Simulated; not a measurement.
A series of calculations on AlH₂SF₃

Part 1: Relaxation

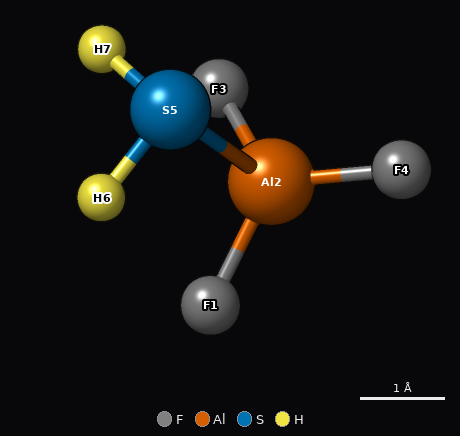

This is the input geometry for a relaxation of AlH₂SF₃. The picture is a ball-and-stick view, seen from a free direction.

The run was meant to prepare an end point of a later path (inversion) calculation, from a guessed geometry; whether the relaxed structure still is that end point isn't judged here.

Theory: RKS PBE0/6-31G.

The input:
```yaml
crystal:
  periodic: [false, false, false]
  atoms:
    - { symbol: F, position_ang: [-0.20225, -0.76459, 1.71086] }
    - { symbol: Al, position_ang: [0.35215, -0.9498, 0.16859] }
    - { symbol: F, position_ang: [-0.74354, -1.47242, -0.94565] }
    - { symbol: F, position_ang: [1.95357, -1.19298, -0.09078] }
    - { symbol: S, position_ang: [0.14337, 1.45381, -0.42579] }
    - { symbol: H, position_ang: [-0.52924, 1.70926, 0.69766] }
    - { symbol: H, position_ang: [-0.97406, 1.21674, -1.11489] }
basis:
  gaussian: { orbitals: "6-31G" }
hamiltonian:
  xc: pbe0
relax:
  f_tol: 0.015
  max_steps: 40
```

Launched with:
```bash
dft run input.yaml --threads 1 --pin off --max-ram 2048MiB --backend cpu --events-out ev --progress --plain --runs-dir out
```

Q: Predict the outcome.

A: The atom that moves furthest after the best rigid fit is H6 (0.89 Å). Largest moves by element: H 0.89 Å, F 0.52 Å, S 0.36 Å, Al 0.12 Å. Some distances before and after: Al2–F4 1.640 → 1.694 Å, F1–Al2 1.649 → 1.698 Å, Al2–F3 1.648 → 1.695 Å, S5–H6 1.334 → 1.369 Å. Bond angles that change, for instance: Al2–S5–H6 91.5° → 104.0°, H6–S5–H7 92.7° → 96.6°, F1–Al2–S5 95.0° → 97.9°. Among other motions, groups turn about Al2–S5 by about 55°. After 16 accepted moves (17 points after the start) the energy has fallen by 0.267 eV. Largest force component: 1.6 eV/Å at the start, 0.0015 eV/Å at the end. The line search rejected the trial step at point 13 of the run, counted from 0. The forces were under the threshold at step 14 (counted from 0), but the run went on from there.

Step by step:

```json
{"step": "0", "E − E(0), eV": "0.0000", "largest force component, eV/Å": "1.6354", "note": ""}
{"step": "1", "E − E(0), eV": "-0.1850", "largest force component, eV/Å": "0.8586", "note": ""}
{"step": "2", "E − E(0), eV": "-0.2271", "largest force component, eV/Å": "0.1862", "note": ""}
{"step": "3", "E − E(0), eV": "-0.2327", "largest force component, eV/Å": "0.1109", "note": ""}
{"step": "4", "E − E(0), eV": "-0.2336", "largest force component, eV/Å": "0.0944", "note": ""}
{"step": "5", "E − E(0), eV": "-0.2376", "largest force component, eV/Å": "0.0341", "note": ""}
{"step": "6", "E − E(0), eV": "-0.2383", "largest force component, eV/Å": "0.0199", "note": ""}
{"step": "7", "E − E(0), eV": "-0.2407", "largest force component, eV/Å": "0.1585", "note": ""}
{"step": "8", "E − E(0), eV": "-0.2430", "largest force component, eV/Å": "0.2585", "note": ""}
{"step": "9", "E − E(0), eV": "-0.2472", "largest force component, eV/Å": "0.2731", "note": ""}
{"step": "10", "E − E(0), eV": "-0.2521", "largest force component, eV/Å": "0.2974", "note": ""}
{"step": "11", "E − E(0), eV": "-0.2602", "largest force component, eV/Å": "0.2482", "note": ""}
{"step": "12", "E − E(0), eV": "-0.2637", "largest force component, eV/Å": "0.1315", "note": ""}
{"step": "13", "E − E(0), eV": "-0.2633", "largest force component, eV/Å": "0.2186", "note": "rejected"}
{"step": "14", "E − E(0), eV": "-0.2663", "largest force component, eV/Å": "0.0106", "note": ""}
{"step": "15", "E − E(0), eV": "-0.2664", "largest force component, eV/Å": "0.0477", "note": ""}
{"step": "16", "E − E(0), eV": "-0.2665", "largest force component, eV/Å": "0.0331", "note": ""}
{"step": "17", "E − E(0), eV": "-0.2667", "largest force component, eV/Å": "0.0015", "note": ""}
```

The structure at the end:

```xyz
7

F    -0.5439   -0.9570    1.5925
Al    0.3057   -1.0458    0.1246
F    -0.4523   -1.8414   -1.1655
F     1.9975   -0.9988    0.2024
S    -0.0932    1.3098   -0.6490
H     0.2357    2.0749    0.4369
H    -1.4494    1.4583   -0.5419
```

After the run, drawn alike:

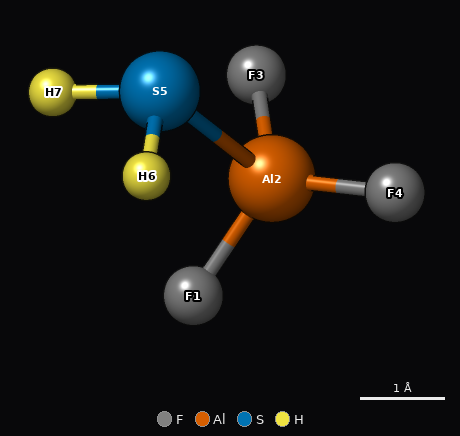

Limits of the set-up: the basis has no polarisation functions, which atoms past neon need.

Part 2: Relaxation

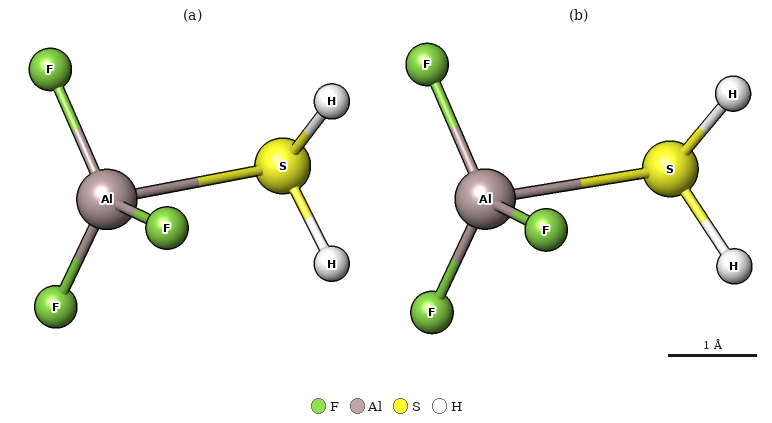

The structure of AlH₂SF₃ before (left) and after (right) a relaxation, at one scale.

The picture is a ball-and-stick view, seen at a tilt.

The run was meant to prepare an end point of a later path (inversion) calculation, from a guessed geometry; whether the relaxed structure still is that end point isn't judged here.

The calculation used RKS PBE0/6-31G.

Input file:
```yaml
crystal:
  periodic: [false, false, false]
  atoms:
    - { symbol: F, position_ang: [-0.20225, -0.76459, 1.71086] }
    - { symbol: Al, position_ang: [0.35215, -0.9498, 0.16859] }
    - { symbol: F, position_ang: [-0.74354, -1.47242, -0.94565] }
    - { symbol: F, position_ang: [1.95357, -1.19298, -0.09078] }
    - { symbol: S, position_ang: [0.14337, 1.45381, -0.42579] }
    - { symbol: H, position_ang: [1.25526, 1.75306, 0.24797] }
    - { symbol: H, position_ang: [0.81072, 1.26055, -1.56465] }
basis:
  gaussian: { orbitals: "6-31G" }
hamiltonian:
  xc: pbe0
relax:
  f_tol: 0.015
  max_steps: 40
```

Run as
```bash
dft run input.yaml --threads 1 --pin off --max-ram 2048MiB --backend cpu --events-out ev --progress --plain --runs-dir out
```

**Describe what moved and what it gained.**

The largest move after the best rigid fit is that of H6, 0.22 Å. Largest moves by element: H 0.22 Å, F 0.13 Å, S 0.10 Å, Al 0.09 Å. Among the contacts that change: Al2–F4 1.640 → 1.698 Å, Al2–F3 1.648 → 1.694 Å, S5–H6 1.334 → 1.369 Å, Al2–S5 2.485 → 2.512 Å. Among the angles between lasting bonds that change: Al2–S5–H6 91.5° → 103.9°, H6–S5–H7 92.7° → 96.6°, F1–Al2–S5 95.0° → 98.3°. Over 6 geometry steps the energy falls by 29.1 kJ/mol. The largest force component goes from 1.7 to 0.0028 eV/Å.

Limits of the set-up: the basis has no polarisation functions, which atoms past neon need.

Part 3: Path

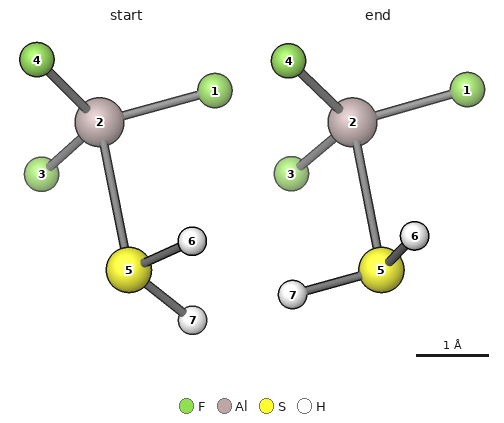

The two relaxed end points of a path for AlH$_{2}$SF$_{3}$. The picture is a ball-and-stick view, seen from a free direction.

These are results of RKS PBE0/6-31G, not measurements.

Set-up: 7 movable images; climbing image; force threshold 0.03 eV/Å; iteration limit 38.

Start:
```xyz
7

F    -0.5548   -0.9808    1.5742
Al    0.3177   -1.0430    0.1184
F    -0.4103   -1.8349   -1.1910
F     2.0074   -0.9744    0.2222
S    -0.1010    1.3152   -0.6369
H     0.2014    2.0732    0.4617
H    -1.4605    1.4446   -0.5487
```

End:
```xyz
7

F    -0.2605   -1.2978    1.8061
Al    0.2062   -1.0595    0.1949
F    -0.6163   -1.8706   -1.0447
F     1.8255   -0.6351   -0.0922
S    -0.8097    1.2122   -0.1446
H    -0.0398    2.0354    0.6316
H    -0.3053    1.6154   -1.3511
```

**What barrier does the band find between them, and by what path?**

The two ends have the same energy, and the highest point, image 4, lies 26.3 kJ/mol above the start. The motion is an umbrella inversion at S5. No bond forms or breaks between the ends. Bond angles that change up to the highest image, for instance: Al2–S5–H6 104.0° → 134.0°, Al2–S5–H7 103.6° → 122.7°. The band converged in 14 iterations. The largest component of the band force went from 20 to 0.024 eV/Å. The climbing image converged on the top of the path. Its vibrational analysis gives one imaginary mode (397i cm⁻¹), as a transition state must have.

Energies of the converged images:

```
image  path (Å)  E (kJ/mol)
    0      0.00         0.0
    1      0.39         0.4
    2      0.78         3.1
    3      1.17        13.3
    4      1.56        26.3
    5      1.95        13.3
    6      2.35         3.1
    7      2.74         0.4
    8      3.13         0.0
```

The geometry at the top of the path:

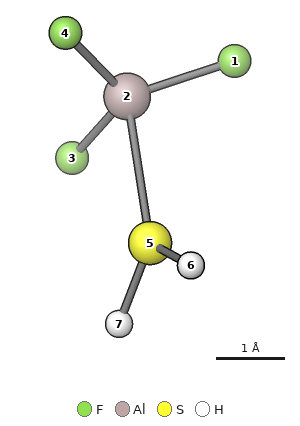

Limits of the set-up: the basis has no polarisation functions, which atoms past neon need.

Cost: 9.3 min on 1 thread of Intel(R) Xeon(R) Processor @ 2.50GHz (Skylake/Cascade Lake), on a shared host, peak memory 0.14 GiB.
